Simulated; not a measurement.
## Molecular dynamics, with input and output: BN2H6Cl (part 3 of 4)

Continued. System: BN2H6Cl. Method: RKS PBE-D4/6-31G*. It belongs to a series of runs on one base structure; here: dynamics from the highest image of the converged band.

Geometry of the input (Å):
```
B  0.1377  0.4926  -0.5150
Cl -0.9039  0.1397  2.8309
N  1.3366  0.1749  -1.1565
H  1.3623  -0.5249  -1.8985
H  2.2355  0.6001  -0.9403
N  -1.1085  -0.1965  -0.9067
H  -1.5281  -0.6419  -0.0788
H  -1.8113  0.4963  -1.1965
H  0.2234  1.3576  0.3595
H  -0.2960  0.7519  1.8383
```

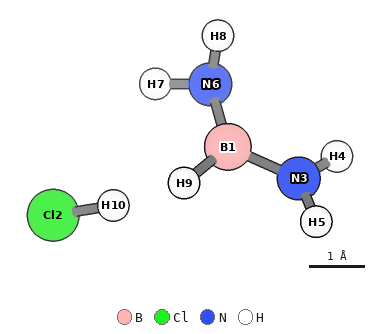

The geometry at step 56 of the log (ball-and-stick view, seen at a tilt; atoms are numbered from 1 in the order of the input).

```
Total energy: -16267.77819411 eV, -597.8298219375 hartree
Atom 0 at     0.181448     0.617217    -0.653230 Å, force     0.100287    -0.976906    -0.132002 eV/Å
Atom 1 at    -0.956022     0.109152     2.932825 Å, force    -0.004024     0.024023    -0.067410 eV/Å
Atom 2 at     1.346217     0.135994    -1.352395 Å, force     0.292184     0.232647     0.126843 eV/Å
Atom 3 at     1.614805    -0.845639    -1.495899 Å, force    -0.487069     0.373969    -0.151610 eV/Å
Atom 4 at     2.175895     0.731885    -1.303372 Å, force    -0.102774    -0.204265     0.032853 eV/Å
Atom 5 at    -1.051782    -0.112570    -0.786474 Å, force     0.536240    -0.021847    -0.685703 eV/Å
Atom 6 at    -1.934009    -0.146645    -0.288253 Å, force     0.087205     0.542970     0.239370 eV/Å
Atom 7 at    -1.110127    -0.640415    -1.662722 Å, force     0.003211    -0.242354     0.344303 eV/Å
Atom 8 at     0.391883     1.588012     0.023005 Å, force    -0.475609     0.282841     0.278502 eV/Å
Atom 9 at    -0.510638     0.465308     1.759285 Å, force     0.050349    -0.011078     0.014853 eV/Å
Dipole moment:     0.139846    -0.196734    -0.516040 e Å
```

Trajectory as extended XYZ (Å, eV, eV/Å), 44 of the 201 frames kept, from step=0 to step=200:
```
10
Properties=species:S:1:pos:R:3:forces:R:3 step=0 time_fs=0.0 energy=-16267.57804 temperature=100.0
B     0.1377    0.4926   -0.5150   -0.0415  -0.0336  -0.0182
Cl   -0.9039    0.1397    2.8309   -0.0065   0.0042   0.0066
N     1.3366    0.1749   -1.1565    0.0333   0.0090  -0.0118
H     1.3623   -0.5249   -1.8985   -0.0231  -0.0023   0.0028
H     2.2355    0.6001   -0.9403   -0.0047   0.0067   0.0058
N    -1.1085   -0.1965   -0.9067    0.0336   0.0189   0.0186
H    -1.5281   -0.6419   -0.0788   -0.0092  -0.0072  -0.0018
H    -1.8113    0.4963   -1.1965   -0.0043  -0.0050  -0.0109
H     0.2234    1.3576    0.3595    0.0210   0.0170   0.0125
H    -0.2960    0.7519    1.8383    0.0014  -0.0077  -0.0037
10
Properties=species:S:1:pos:R:3:forces:R:3 step=5 time_fs=2.5 energy=-16267.55215 temperature=75.2
B     0.1316    0.4860   -0.5095    0.4250   0.1075  -0.4743
Cl   -0.9039    0.1398    2.8309   -0.0686  -0.0653   0.1075
N     1.3367    0.1726   -1.1640   -0.4847   0.5936   0.8302
H     1.3791   -0.5193   -1.8902    0.0034  -0.4871  -0.5067
H     2.2182    0.6032   -0.9151    0.2696   0.0619  -0.0202
N    -1.1009   -0.1863   -0.9027   -0.3336  -0.6195   0.0647
H    -1.5163   -0.6314   -0.0707   -0.0368   0.0022  -0.0718
H    -1.8274    0.4543   -1.2304   -0.0191   0.2042  -0.0522
H     0.1894    1.3574    0.3442    0.1782   0.1313   0.2220
H    -0.2974    0.7335    1.8333    0.0666   0.0712  -0.0992
10
Properties=species:S:1:pos:R:3:forces:R:3 step=9 time_fs=4.5 energy=-16267.53078 temperature=54.4
B     0.1282    0.4810   -0.5069    0.6660   0.3353  -0.6038
Cl   -0.9040    0.1399    2.8311   -0.0572  -0.0596   0.0884
N     1.3355    0.1722   -1.1677   -0.3305   0.3381   0.5996
H     1.3925   -0.5321   -1.9015   -0.0319  -0.0072   0.0000
H     2.2142    0.6078   -0.8960    0.1058  -0.0712  -0.1389
N    -1.0958   -0.1800   -0.8993   -0.7754  -0.7935  -0.0975
H    -1.5084   -0.6230   -0.0669   -0.1076  -0.0204  -0.0376
H    -1.8405    0.4284   -1.2593    0.2013   0.1260   0.0332
H     0.1694    1.3622    0.3405    0.2711   0.0795   0.2374
H    -0.2960    0.7215    1.8255    0.0585   0.0732  -0.0806
10
Properties=species:S:1:pos:R:3:forces:R:3 step=14 time_fs=7.0 energy=-16267.49896 temperature=23.9
B     0.1274    0.4767   -0.5065    0.7116   0.6504  -0.4846
Cl   -0.9042    0.1399    2.8314    0.0208   0.0069  -0.0424
N     1.3329    0.1730   -1.1702    0.0770   0.0029   0.2232
H     1.4070   -0.5462   -1.9132   -0.1172   0.5091   0.5400
H     2.2137    0.6091   -0.8801   -0.1227  -0.1995  -0.2526
N    -1.0925   -0.1751   -0.8955   -1.0261  -0.8979  -0.2430
H    -1.5048   -0.6137   -0.0637   -0.1951  -0.0342   0.0225
H    -1.8455    0.4026   -1.2934    0.3398   0.0776   0.1025
H     0.1590    1.3713    0.3477    0.3272  -0.1315   0.0898
H    -0.2916    0.7101    1.8122   -0.0154   0.0162   0.0446
10
Properties=species:S:1:pos:R:3:forces:R:3 step=19 time_fs=9.5 energy=-16267.50816 temperature=32.6
B     0.1303    0.4759   -0.5088    0.4758   0.7564  -0.2578
Cl   -0.9044    0.1399    2.8317    0.0763   0.0525  -0.1388
N     1.3304    0.1741   -1.1715    0.0824   0.3368   0.5419
H     1.4149   -0.5352   -1.8983   -0.1312  -0.0040   0.0120
H     2.2082    0.6000   -0.8782    0.0776  -0.0427  -0.1520
N    -1.0934   -0.1741   -0.8926   -0.6982  -1.0660  -0.0441
H    -1.5124   -0.6059   -0.0599   -0.2040   0.0370  -0.0243
H    -1.8325    0.3827   -1.3224    0.0814   0.2439  -0.0235
H     0.1679    1.3728    0.3604    0.3080  -0.2905  -0.0507
H    -0.2879    0.6997    1.8014   -0.0682  -0.0233   0.1374
10
Properties=species:S:1:pos:R:3:forces:R:3 step=23 time_fs=11.5 energy=-16267.52121 temperature=45.4
B     0.1347    0.4782   -0.5118    0.1341   0.6263  -0.0871
Cl   -0.9045    0.1399    2.8317    0.0599   0.0375  -0.1154
N     1.3287    0.1758   -1.1709    0.0621   0.6043   0.7479
H     1.4156   -0.5249   -1.8840   -0.1217  -0.5118  -0.5117
H     2.2065    0.5903   -0.8835    0.2889   0.1279  -0.0257
N    -1.0963   -0.1765   -0.8905   -0.3613  -1.0031   0.0967
H    -1.5272   -0.5984   -0.0576   -0.1879   0.1157  -0.0716
H    -1.8173    0.3764   -1.3461   -0.0653   0.2862  -0.0859
H     0.1882    1.3623    0.3689    0.2432  -0.2740  -0.0643
H    -0.2877    0.6906    1.7982   -0.0520  -0.0088   0.1170
10
Properties=species:S:1:pos:R:3:forces:R:3 step=28 time_fs=14.0 energy=-16267.55903 temperature=81.7
B     0.1406    0.4841   -0.5158   -0.3513   0.2617   0.0887
Cl   -0.9045    0.1400    2.8316   -0.0200  -0.0273   0.0137
N     1.3271    0.1801   -1.1677    0.5920   0.0217  -0.0360
H     1.4094   -0.5349   -1.8890   -0.1871  -0.0251  -0.0406
H     2.2180    0.5845   -0.8920    0.0854   0.0929  -0.0370
N    -1.1014   -0.1833   -0.8876   -0.1848  -0.4963  -0.0828
H    -1.5560   -0.5826   -0.0583   -0.1874   0.1690  -0.0281
H    -1.8003    0.3822   -1.3790    0.1107   0.0380   0.0769
H     0.2261    1.3355    0.3769    0.1180  -0.0835   0.0482
H    -0.2897    0.6791    1.7998    0.0245   0.0489  -0.0030
10
Properties=species:S:1:pos:R:3:forces:R:3 step=33 time_fs=16.5 energy=-16267.56816 temperature=90.7
B     0.1446    0.4914   -0.5194   -0.6425  -0.1661   0.2360
Cl   -0.9045    0.1401    2.8315   -0.0823  -0.0717   0.1130
N     1.3280    0.1845   -1.1647    0.9912  -0.4926  -0.7349
H     1.3926   -0.5464   -1.8967   -0.1656   0.4914   0.4384
H     2.2341    0.5838   -0.9029   -0.2405  -0.0300  -0.1072
N    -1.1072   -0.1921   -0.8851    0.0435  -0.0016  -0.2182
H    -1.5957   -0.5568   -0.0606   -0.1358   0.2037   0.0312
H    -1.7772    0.3906   -1.4078    0.1884  -0.1465   0.1576
H     0.2710    1.3038    0.3879   -0.0381   0.1288   0.1780
H    -0.2904    0.6704    1.8013    0.0816   0.0845  -0.0940
10
Properties=species:S:1:pos:R:3:forces:R:3 step=37 time_fs=18.5 energy=-16267.57957 temperature=101.6
B     0.1454    0.4968   -0.5214   -0.5917  -0.4143   0.3862
Cl   -0.9046    0.1401    2.8316   -0.0695  -0.0527   0.0864
N     1.3316    0.1867   -1.1642    0.6113  -0.2604  -0.5362
H     1.3721   -0.5378   -1.8872   -0.0417   0.1563   0.0684
H     2.2384    0.5827   -0.9158   -0.1269   0.0232  -0.0629
N    -1.1118   -0.1994   -0.8836    0.3368   0.1440  -0.0232
H    -1.6332   -0.5274   -0.0614   -0.0093   0.2411   0.0019
H    -1.7514    0.3921   -1.4248    0.0049  -0.0704  -0.0165
H     0.3056    1.2831    0.4036   -0.1790   0.1734   0.1594
H    -0.2877    0.6669    1.7990    0.0651   0.0599  -0.0636
10
Properties=species:S:1:pos:R:3:forces:R:3 step=42 time_fs=21.0 energy=-16267.57046 temperature=93.0
B     0.1436    0.5013   -0.5218   -0.2564  -0.5608   0.5964
Cl   -0.9048    0.1399    2.8318   -0.0052   0.0108  -0.0272
N     1.3381    0.1886   -1.1654   -0.2563   0.2183   0.0045
H     1.3449   -0.5223   -1.8753    0.1116  -0.4529  -0.5767
H     2.2393    0.5834   -0.9348    0.2231   0.1593   0.0247
N    -1.1162   -0.2079   -0.8818    0.5278   0.3118   0.2294
H    -1.6800   -0.4778   -0.0626    0.1549   0.2433  -0.0377
H    -1.7196    0.3907   -1.4480   -0.1506   0.0047  -0.2379
H     0.3387    1.2657    0.4308   -0.3443   0.0753  -0.0305
H    -0.2813    0.6653    1.7934   -0.0046  -0.0099   0.0548
10
Properties=species:S:1:pos:R:3:forces:R:3 step=47 time_fs=23.5 energy=-16267.57466 temperature=96.9
B     0.1403    0.5028   -0.5189    0.1218  -0.6293   0.6585
Cl   -0.9051    0.1399    2.8319    0.0259   0.0442  -0.0801
N     1.3437    0.1912   -1.1670   -0.5676  -0.1320  -0.3282
H     1.3241   -0.5273   -1.8913    0.2197   0.0586  -0.0883
H     2.2506    0.5923   -0.9532    0.0497   0.0544  -0.0367
N    -1.1184   -0.2149   -0.8792    0.3809   0.7309   0.0898
H    -1.7181   -0.4140   -0.0655    0.1958   0.1741   0.0155
H    -1.6948    0.3879   -1.4837    0.0459  -0.2224  -0.1359
H     0.3516    1.2529    0.4561   -0.4276  -0.0266  -0.2153
H    -0.2749    0.6633    1.7908   -0.0447  -0.0519   0.1206
10
Properties=species:S:1:pos:R:3:forces:R:3 step=51 time_fs=25.5 energy=-16267.58188 temperature=104.1
B     0.1381    0.5015   -0.5141    0.3386  -0.7026   0.5080
Cl   -0.9052    0.1398    2.8320   -0.0046   0.0235  -0.0256
N     1.3465    0.1929   -1.1692   -0.5169  -0.3737  -0.6053
H     1.3165   -0.5310   -1.9100    0.2649   0.5126   0.3743
H     2.2621    0.6021   -0.9692   -0.2818  -0.0964  -0.1022
N    -1.1190   -0.2184   -0.8768    0.2705   0.9768  -0.0097
H    -1.7404   -0.3552   -0.0674    0.1700   0.1088   0.0455
H    -1.6738    0.3769   -1.5185    0.1874  -0.3812  -0.0310
H     0.3439    1.2420    0.4680   -0.4032  -0.0264  -0.2392
H    -0.2716    0.6597    1.7935   -0.0249  -0.0413   0.0855
10
Properties=species:S:1:pos:R:3:forces:R:3 step=56 time_fs=28.0 energy=-16267.63037 temperature=150.8
B     0.1370    0.4962   -0.5056    0.4470  -0.8335   0.0998
Cl   -0.9055    0.1398    2.8320   -0.0856  -0.0378   0.1163
N     1.3480    0.1939   -1.1740   -0.6696  -0.0126  -0.1990
H     1.3207   -0.5112   -1.9164    0.1975   0.1688   0.0535
H     2.2624    0.6099   -0.9941   -0.2324  -0.0339  -0.0244
N    -1.1186   -0.2190   -0.8736    0.3222   0.9450   0.2619
H    -1.7592   -0.2761   -0.0679    0.1408   0.0448  -0.0403
H    -1.6384    0.3435   -1.5647    0.1076  -0.3212  -0.1507
H     0.3133    1.2275    0.4708   -0.2689   0.0754  -0.0919
H    -0.2684    0.6532    1.8009    0.0413   0.0049  -0.0251
10
Properties=species:S:1:pos:R:3:forces:R:3 step=60 time_fs=30.0 energy=-16267.66969 temperature=188.9
B     0.1379    0.4887   -0.4984    0.3838  -0.8974  -0.2637
Cl   -0.9058    0.1398    2.8321   -0.1332  -0.0729   0.2033
N     1.3471    0.1945   -1.1786   -0.8716   0.3949   0.3236
H     1.3328   -0.4874   -1.9185    0.0786  -0.3866  -0.4946
H     2.2530    0.6147   -1.0152    0.0928   0.1708   0.1173
N    -1.1173   -0.2166   -0.8703    0.4040   0.8373   0.5592
H    -1.7682   -0.2107   -0.0699    0.0799   0.0031  -0.1497
H    -1.6051    0.3027   -1.6078    0.0004  -0.2405  -0.2755
H     0.2769    1.2189    0.4688   -0.1132   0.1632   0.0673
H    -0.2642    0.6480    1.8061    0.0785   0.0279  -0.0871
10
Properties=species:S:1:pos:R:3:forces:R:3 step=65 time_fs=32.5 energy=-16267.73037 temperature=247.4
B     0.1408    0.4749   -0.4906    0.1418  -0.7503  -0.4735
Cl   -0.9063    0.1396    2.8326   -0.1212  -0.0618   0.2014
N     1.3428    0.1966   -1.1833   -0.5052   0.1406  -0.0058
H     1.3516   -0.4754   -1.9443   -0.0533  -0.1320  -0.1537
H     2.2454    0.6297   -1.0352    0.0767   0.2096   0.1885
N    -1.1142   -0.2103   -0.8642    0.3341   0.8526   0.4543
H    -1.7760   -0.1289   -0.0804   -0.0963  -0.0301  -0.2159
H    -1.5627    0.2378   -1.6747    0.0835  -0.3599  -0.0345
H     0.2261    1.2165    0.4696    0.0853   0.1287   0.0983
H    -0.2551    0.6428    1.8084    0.0545   0.0025  -0.0592
10
Properties=species:S:1:pos:R:3:forces:R:3 step=70 time_fs=35.0 energy=-16267.77745 temperature=293.1
B     0.1445    0.4570   -0.4854   -0.1532  -0.3383  -0.3267
Cl   -0.9071    0.1394    2.8334   -0.0595  -0.0165   0.1295
N     1.3366    0.1993   -1.1881    0.3545  -0.1900  -0.6346
H     1.3674   -0.4699   -1.9777   -0.1421   0.4019   0.5153
H     2.2403    0.6558   -1.0445   -0.3289  -0.0068   0.1373
N    -1.1097   -0.2003   -0.8562    0.1360   0.8147   0.1008
H    -1.7895   -0.0487   -0.1037   -0.2475  -0.0488  -0.2482
H    -1.5151    0.1514   -1.7427    0.2051  -0.4818   0.3727
H     0.1803    1.2209    0.4753    0.2565  -0.0782  -0.0775
H    -0.2430    0.6376    1.8074   -0.0209  -0.0562   0.0315
10
Properties=species:S:1:pos:R:3:forces:R:3 step=74 time_fs=37.0 energy=-16267.82851 temperature=342.4
B     0.1469    0.4413   -0.4825   -0.2932   0.0247  -0.1318
Cl   -0.9077    0.1391    2.8342   -0.0261   0.0059   0.1010
N     1.3324    0.2011   -1.1937    0.5778   0.0120  -0.4402
H     1.3744   -0.4514   -1.9861   -0.1314   0.1928   0.2881
H     2.2243    0.6776   -1.0458   -0.2922  -0.0415   0.1205
N    -1.1056   -0.1898   -0.8493   -0.0479   0.6466   0.1116
H    -1.8101    0.0132   -0.1331   -0.2263  -0.0837  -0.3181
H    -1.4689    0.0622   -1.7832    0.1500  -0.4384   0.3916
H     0.1541    1.2217    0.4771    0.3554  -0.2310  -0.1931
H    -0.2339    0.6313    1.8076   -0.0662  -0.0874   0.0703
10
Properties=species:S:1:pos:R:3:forces:R:3 step=79 time_fs=39.5 energy=-16267.89841 temperature=410.0
B     0.1485    0.4218   -0.4796   -0.2621   0.3522  -0.0180
Cl   -0.9086    0.1388    2.8354   -0.0400  -0.0049   0.1483
N     1.3291    0.2034   -1.2021    0.2112   0.3853   0.2765
H     1.3768   -0.4217   -1.9861   -0.0103  -0.4220  -0.5054
H     2.1917    0.7038   -1.0407    0.1894   0.1187   0.1319
N    -1.1007   -0.1743   -0.8402   -0.3549   0.4119   0.2187
H    -1.8473    0.0859   -0.1871   -0.0905  -0.1452  -0.3651
H    -1.4039   -0.0726   -1.8141    0.0203  -0.3674   0.2142
H     0.1405    1.2107    0.4697    0.4019  -0.2445  -0.1325
H    -0.2260    0.6187    1.8112   -0.0651  -0.0841   0.0314
10
Properties=species:S:1:pos:R:3:forces:R:3 step=84 time_fs=42.0 energy=-16267.96945 temperature=478.5
B     0.1488    0.4042   -0.4769   -0.0576   0.5158  -0.0926
Cl   -0.9096    0.1385    2.8369   -0.0977  -0.0423   0.2544
N     1.3269    0.2071   -1.2096    0.1961   0.0446   0.0109
H     1.3784   -0.4118   -2.0098    0.0929  -0.0851  -0.1796
H     2.1681    0.7356   -1.0284    0.2551   0.0106   0.0225
N    -1.0975   -0.1570   -0.8305   -0.7352   0.1008  -0.3387
H    -1.8903    0.1501   -0.2621   -0.0126  -0.1705  -0.2516
H    -1.3369   -0.2294   -1.8296    0.0190  -0.2833   0.5069
H     0.1504    1.1861    0.4554    0.3562  -0.0412   0.1378
H    -0.2217    0.6013    1.8165   -0.0161  -0.0493  -0.0700
10
Properties=species:S:1:pos:R:3:forces:R:3 step=88 time_fs=44.0 energy=-16267.99321 temperature=501.6
B     0.1487    0.3921   -0.4750    0.1560   0.6224  -0.1661
Cl   -0.9105    0.1382    2.8384   -0.1307  -0.0626   0.3157
N     1.3258    0.2104   -1.2156    0.5098  -0.2689  -0.4396
H     1.3833   -0.4087   -2.0376    0.1236   0.4222   0.4103
H     2.1595    0.7615   -1.0173   -0.0316  -0.2868  -0.1279
N    -1.0970   -0.1428   -0.8236   -0.9414  -0.3030  -0.9525
H    -1.9254    0.1943   -0.3332    0.0274  -0.1749  -0.1101
H    -1.2826   -0.3668   -1.8210    0.0029  -0.0629   0.8727
H     0.1738    1.1640    0.4489    0.2728   0.1426   0.3267
H    -0.2192    0.5851    1.8181    0.0112  -0.0282  -0.1292
10
Properties=species:S:1:pos:R:3:forces:R:3 step=93 time_fs=46.5 energy=-16268.00607 temperature=513.9
B     0.1494    0.3803   -0.4735    0.3819   0.8869  -0.0646
Cl   -0.9118    0.1378    2.8407   -0.1089  -0.0515   0.2959
N     1.3264    0.2135   -1.2245    0.4584  -0.1781  -0.1524
H     1.3961   -0.3842   -2.0530    0.1351   0.2814   0.1867
H     2.1477    0.7786   -1.0102   -0.0290  -0.3630  -0.1455
N    -1.1001   -0.1263   -0.8186   -0.9365  -0.7280  -1.1122
H    -1.9672    0.2398   -0.4276    0.1437  -0.2078   0.0350
H    -1.2155   -0.5408   -1.7646   -0.1588   0.2276   0.8119
H     0.2172    1.1437    0.4576    0.1325   0.1676   0.2533
H    -0.2157    0.5632    1.8133   -0.0185  -0.0350  -0.1081
10
Properties=species:S:1:pos:R:3:forces:R:3 step=98 time_fs=49.0 energy=-16267.97634 temperature=485.2
B     0.1522    0.3735   -0.4723    0.4315   1.1922   0.1378
Cl   -0.9133    0.1372    2.8435   -0.0412  -0.0203   0.2008
N     1.3287    0.2158   -1.2339   -0.0358  -0.0049   0.5350
H     1.4168   -0.3452   -2.0605    0.0949  -0.2759  -0.5897
H     2.1364    0.7761   -1.0106    0.3925  -0.0722   0.0539
N    -1.1070   -0.1129   -0.8183   -0.5587  -0.8701  -0.7756
H    -2.0008    0.2730   -0.5199    0.1985  -0.2227   0.1784
H    -1.1581   -0.7023   -1.6617   -0.3610   0.3156   0.3511
H     0.2683    1.1326    0.4800   -0.0289   0.0156  -0.0777
H    -0.2135    0.5392    1.8025   -0.0919  -0.0574  -0.0140
10
Properties=species:S:1:pos:R:3:forces:R:3 step=102 time_fs=51.0 energy=-16267.92349 temperature=434.1
B     0.1561    0.3726   -0.4708    0.2917   1.2701   0.1387
Cl   -0.9145    0.1368    2.8459   -0.0029  -0.0082   0.1398
N     1.3306    0.2176   -1.2401    0.0281  -0.2148   0.2831
H     1.4371   -0.3225   -2.0869   -0.0665  -0.1261  -0.3218
H     2.1420    0.7693   -1.0094    0.3965  -0.0494   0.1465
N    -1.1144   -0.1048   -0.8205   -0.0321  -1.0035  -0.6167
H    -2.0195    0.2901   -0.5865    0.1149  -0.1804   0.2974
H    -1.1269   -0.8179   -1.5622   -0.4618   0.4252   0.1586
H     0.3085    1.1250    0.4959   -0.1382  -0.0537  -0.2691
H    -0.2154    0.5176    1.7929   -0.1298  -0.0593   0.0436
10
Properties=species:S:1:pos:R:3:forces:R:3 step=107 time_fs=53.5 energy=-16267.83721 temperature=350.8
B     0.1624    0.3779   -0.4685    0.0008   1.0663  -0.1795
Cl   -0.9161    0.1362    2.8493   -0.0121  -0.0229   0.1406
N     1.3335    0.2190   -1.2470    0.6301  -0.3556  -0.3300
H     1.4579   -0.2982   -2.1322   -0.3200   0.3078   0.4977
H     2.1669    0.7560   -1.0009   -0.0964  -0.3445   0.0824
N    -1.1235   -0.0987   -0.8257    0.5733  -1.2088  -0.4958
H    -2.0371    0.3021   -0.6534    0.0448  -0.1210   0.4043
H    -1.1128   -0.9381   -1.4290   -0.4934   0.6808   0.0870
H     0.3512    1.1133    0.5019   -0.2128   0.0288  -0.2413
H    -0.2247    0.4876    1.7830   -0.1142  -0.0309   0.0346
```

Time and hardware: the PBE-D4/6-31G* dynamics run behind this (10 atoms in its input) took 7.3 min (wall time) on one thread of Arm Neoverse V1, with a peak memory of 0.11 GiB. The command was `dft run input.yaml --threads 1 --pin off --max-ram 2048MiB --backend cpu --events-out ev --progress --plain --runs-dir out`. The host was shared, and the program was a development build.
